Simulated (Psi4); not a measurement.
**M06-L/6-31G(d) (spherical functions) run of C3H8O (methoxyethane)**

What is the energy change on altering one bond length of C3H8O (methoxyethane) at M06-L/6-31G* (spherical functions)? 

The results are computed with Psi4 1.11.

1 further run of the same task is left out (set aside as unsound or not needed).

## 1. Starting point

C3H8O: 12 atoms, total charge 0, spin state singlet. As SMILES, `CCOC`. The shape is that of a PBE0-D4/def2-TZVP optimisation. This is one conformer, not always the lowest.

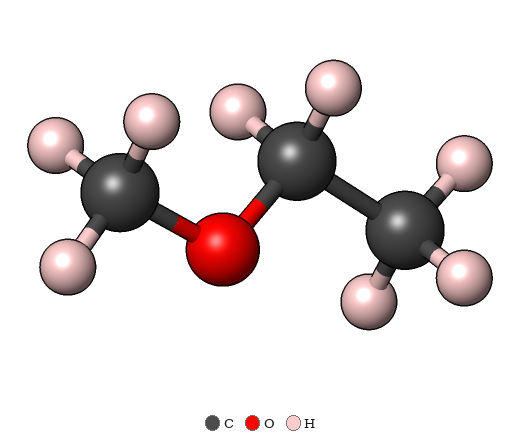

Viewed from a chosen angle; carbon dark grey, oxygen red, hydrogen pink.

## 2. Energy and forces at M06-L/6-31G(d) (spherical functions)

input.json

```json
{
 "schema_name": "qcschema_input",
 "schema_version": 1,
 "molecule": {
  "schema_name": "qcschema_molecule",
  "schema_version": 2,
  "symbols": ["C", "C", "O", "C", "H", "H", "H", "H", "H", "H", "H", "H"],
  "geometry": [-2.93361084, 0.95298888, 1.38668103, -0.80162182, -0.58184667, 0.28723837, 1.18372444, 1.05238848, -0.37340988, 3.24522667, -0.23432604, -1.41219233, -3.61655786, 2.33267793, 0.01341706, -2.30263128, 1.97022846, 3.0670255, -4.50491811, -0.27552207, 1.91693818, -1.44450665, -1.6304557, -1.39272815, -0.12925727, -1.99252723, 1.66314796, 4.69067819, 1.1612367, -1.86875016, 4.04042343, -1.61136947, -0.07445521, 2.71856, -1.24740821, -3.1484727],
  "molecular_charge": 0,
  "molecular_multiplicity": 1,
  "fix_symmetry": "c1"
 },
 "driver": "gradient",
 "model": {
  "method": "m06-l",
  "basis": "6-31G*"
 },
 "keywords": {
  "puream": true,
  "e_convergence": 1e-09,
  "d_convergence": 1e-08,
  "scf_type": "pk",
  "dft_radial_points": 99,
  "dft_spherical_points": 590,
  "scf_properties": ["LOWDIN_CHARGES", "QUADRUPOLE", "MULLIKEN_CHARGES"]
 }
}
```

Command:

```sh
$ psi4 --qcschema input.json -n 1 --memory 1600MB
```

stdout, shortened:

```text
[...]
  Running in c1 symmetry.
[...]
  Nuclear repulsion =  134.219735086248534
[...]
  Multiplicity = 1
[...]
  Nalpha       = 17
  Nbeta        = 17
[...]
    Number of basis functions: 72
[...]
   @RKS iter   1:  -194.00587037257799   -3.31898e-01   1.03858e-02 DIIS/ADIIS
[...]
   @RKS iter  12:  -194.30168413301141   -9.94760e-13   4.87473e-09 DIIS
[...]
    Orbital Energies [Eh]
    ---------------------
    Doubly Occupied:
       1A    -18.976163     2A    -10.097936     3A    -10.092086
       4A    -10.043417     5A     -1.005835     6A     -0.725375
       7A     -0.636792     8A     -0.567388     9A     -0.451296
      10A     -0.440330    11A     -0.414342    12A     -0.382357
      13A     -0.349092    14A     -0.329357    15A     -0.317462
      16A     -0.279047    17A     -0.213720
[...]
  @RKS Final Energy:  -194.30168413301141
   => Energetics <=
    Nuclear Repulsion Energy =            134.2197350862485337
    One-Electron Energy =                -528.2047614527409678
    Two-Electron Energy =                 227.5645244265223823
    DFT Exchange-Correlation Energy =     -27.8811821930413473
    Empirical Dispersion Energy =           0.0000000000000000
    VV10 Nonlocal Energy =                  0.0000000000000000
    Total Energy =                       -194.3016841330114062
[...]
 Multipole Moments:
 ------------------------------------------------------------------------------------
     Multipole            Electronic (a.u.)      Nuclear  (a.u.)        Total (a.u.)
 ------------------------------------------------------------------------------------
 L = 1.  Multiply by 2.5417464519 to convert [e a0] to [Debye]
 Dipole X            :          1.0818369           -1.0955661           -0.0137292
 Dipole Y            :          1.3706437           -1.7742759           -0.4036322
 Dipole Z            :         -0.3037560            0.2619444           -0.0418116
 Magnitude           :                                                    0.4060242
 L = 2.  Multiply by 1.3450342976 to convert [e a0^2] to [Debye ang]
 Quadrupole XX       :       -233.2229222          215.3708535          -17.8520688
 Quadrupole XY       :         23.2655023          -23.4871107           -0.2216084
[...]
  Mulliken Charges: (a.u.)
   Center  Symbol    Alpha    Beta     Spin     Total
       1     C     3.27449  3.27449  0.00000 -0.54899
       2     C     2.99667  2.99667  0.00000  0.00666
       3     O     4.25081  4.25081  0.00000 -0.50162
       4     C     3.11399  3.11399  0.00000 -0.22798
       5     H     0.40627  0.40627  0.00000  0.18746
       6     H     0.40629  0.40629  0.00000  0.18743
       7     H     0.41392  0.41392  0.00000  0.17216
       8     H     0.43625  0.43625  0.00000  0.12750
       9     H     0.43626  0.43626  0.00000  0.12749
      10     H     0.40765  0.40765  0.00000  0.18471
      11     H     0.42870  0.42870  0.00000  0.14259
[...]
  -Total Gradient:
     Atom            X                  Y                   Z
    ------   -----------------  -----------------  -----------------
       1       -0.002007734019     0.001425870527     0.000978767668
       2        0.000569851132    -0.001577941655    -0.000441931229
       3       -0.001172549307    -0.005837293048    -0.000186567942
       4        0.002892176672    -0.000370913875    -0.001250471371
       5        0.000822622979    -0.001733376905     0.001153416395
       6       -0.000383507097    -0.001370815285    -0.001659161852
       7        0.001748955473     0.000823365264    -0.000656293528
       8        0.000765365023     0.002656428977     0.002457745244
       9       -0.000994933343     0.003147125079    -0.001664169914
      10       -0.001138786295    -0.001887527595     0.000256019942
      11       -0.001451188426     0.002599426387    -0.001550228001
      12        0.000327610549     0.002109539549     0.002570423912
[...]
```

Run time: 33 s. Hardware: 1 thread of Intel Xeon 6975P-C (Granite Rapids), shared host; peak memory 1 GiB.

## 3. The distorted shape at the same level

run.py

```python
import numpy as np
from ase.calculators.psi4 import Psi4
from ase import Atoms

a = Atoms(['C', 'C', 'O', 'C', 'H', 'H', 'H', 'H', 'H', 'H', 'H', 'H'], positions=[
    [-1.217952, 1.147635, 1.836385],
    [-0.089752, 0.335435, 1.254585],
    [0.960848, 1.200235, 0.904985],
    [2.051748, 0.519335, 0.355285],
    [-1.579352, 1.877735, 1.109685],
    [-0.884052, 1.685935, 2.725585],
    [-2.049452, 0.497535, 2.116985],
    [-0.429952, -0.219465, 0.365585],
    [0.266048, -0.411065, 1.982685],
    [2.816648, 1.257835, 0.113685],
    [2.472548, -0.209365, 1.063185],
    [1.438600, -0.660100, -1.666100],
])
calc = Psi4(atoms=a, method='m06-l', basis='6-31G*', memory='1600MB', num_threads=1, charge=0, multiplicity=1, label='calc', reference='rks')
calc.psi4.set_options({'puream': True, 'e_convergence': 1e-09, 'd_convergence': 1e-08, 'scf_type': 'pk', 'dft_radial_points': 99, 'dft_spherical_points': 590})
a.calc = calc

forces = a.get_forces()
print(f'energy: {a.get_potential_energy():.6f} eV')
print('forces / eV A^-1')
print(np.round(forces, 5))
```

Command:

```sh
$ python run.py
```

calc.dat, shortened:

```text
[...]
  Running in c1 symmetry.
[...]
  Nuclear repulsion =  131.155585552755639
[...]
  Multiplicity = 1
[...]
  Nalpha       = 17
  Nbeta        = 17
[...]
    Number of basis functions: 72
[...]
   @RKS iter   1:  -193.68284028221788   -2.38151e-01   1.16558e-02 DIIS/ADIIS
[...]
   @RKS iter  14:  -194.14576370458735   -7.04858e-12   5.21722e-09 DIIS
[...]
    Orbital Energies [Eh]
    ---------------------
    Doubly Occupied:
       1A    -19.037000     2A    -10.148621     3A    -10.117021
       4A    -10.057279     5A     -1.049267     6A     -0.744172
       7A     -0.644065     8A     -0.580011     9A     -0.474844
      10A     -0.452859    11A     -0.435544    12A     -0.374436
      13A     -0.361888    14A     -0.343899    15A     -0.319407
      16A     -0.281862    17A     -0.204778
[...]
  @RKS Final Energy:  -194.14576370458735
   => Energetics <=
    Nuclear Repulsion Energy =            131.1555855527556389
    One-Electron Energy =                -521.3015648924771313
    Two-Electron Energy =                 223.6591282526822511
    DFT Exchange-Correlation Energy =     -27.6589126175480899
    Empirical Dispersion Energy =           0.0000000000000000
    VV10 Nonlocal Energy =                  0.0000000000000000
    Total Energy =                       -194.1457637045873525
[...]
  -Total Gradient:
     Atom            X                  Y                   Z
    ------   -----------------  -----------------  -----------------
       1       -0.003106320240    -0.000354029757     0.000239441520
       2        0.016022305097     0.007978819394    -0.009714718653
       3       -0.035114734384     0.020106108672     0.034178301023
       4        0.023133273874    -0.020178661668    -0.013698801525
       5        0.001030079507    -0.001483945462     0.001098002014
       6        0.000448283200    -0.001584594245    -0.002181381917
       7        0.001001788504     0.000909643081    -0.000333891626
       8       -0.004111046863    -0.000682566696     0.002846095703
       9       -0.001609727762     0.001400217384     0.000037555312
      10        0.003596405152    -0.000216282299     0.013326630613
      11        0.008700598109     0.014124989140     0.011046134032
      12       -0.009965342928    -0.020020673266    -0.036830539404
[...]
```

Standard output:

```text
energy: -5282.975321 eV
forces / eV A^-1
[[ 0.15973  0.0182  -0.01231]
 [-0.8239  -0.41029  0.49955]
 [ 1.80567 -1.0339  -1.75752]
 [-1.18956  1.03763  0.70442]
 [-0.05297  0.07631 -0.05646]
 [-0.02305  0.08148  0.11217]
 [-0.05151 -0.04678  0.01717]
 [ 0.2114   0.0351  -0.14635]
 [ 0.08278 -0.072   -0.00193]
 [-0.18493  0.01112 -0.68528]
 [-0.4474  -0.72634 -0.56802]
 [ 0.51244  1.0295   1.8939 ]]
```

It took 37 s on 1 thread of Intel Xeon 6975P-C (Granite Rapids), shared host; peak memory 1 GiB.

## 4. What came out

At M06-L/6-31G* (spherical functions):

| quantity | value |
| --- | --- |
| first shape: total energy | -194.30168 Eh |
| first shape: dipole moment | 1.03 D |
| first shape: HOMO energy | -5.82 eV |
| first shape: LUMO energy | 2.36 eV |
| first shape: HOMO–LUMO gap | 8.18 eV |
| first shape: largest force on an atom | 0.306 eV/Å |
| distorted shape: total energy | -194.14576 Eh |
| distorted shape: dipole moment | 2.39 D |
| distorted shape: HOMO energy | -5.57 eV |
| distorted shape: LUMO energy | -3.12 eV |
| distorted shape: HOMO–LUMO gap | 2.45 eV |
| distorted shape: largest force on an atom | 2.724 eV/Å |
| energy change with the C4–H12 bond stretched from 1.100 to 2.419 Å | 4.243 eV |

One bond (distorted shape) is far stretched, which a spin-restricted single reference describes badly; a broken-symmetry solution may lie lower. With the C4–H12 bond stretched from 1.100 to 2.419 Å the energy rises by 4.24 eV (409 kJ/mol). The first shape isn't relaxed at this level, so the change isn't measured from a minimum. A restricted reference can't describe the breaking bond well at this length. The largest force (first shape) is 0.31 eV/Å: the shape isn't a stationary point for this species at this level.
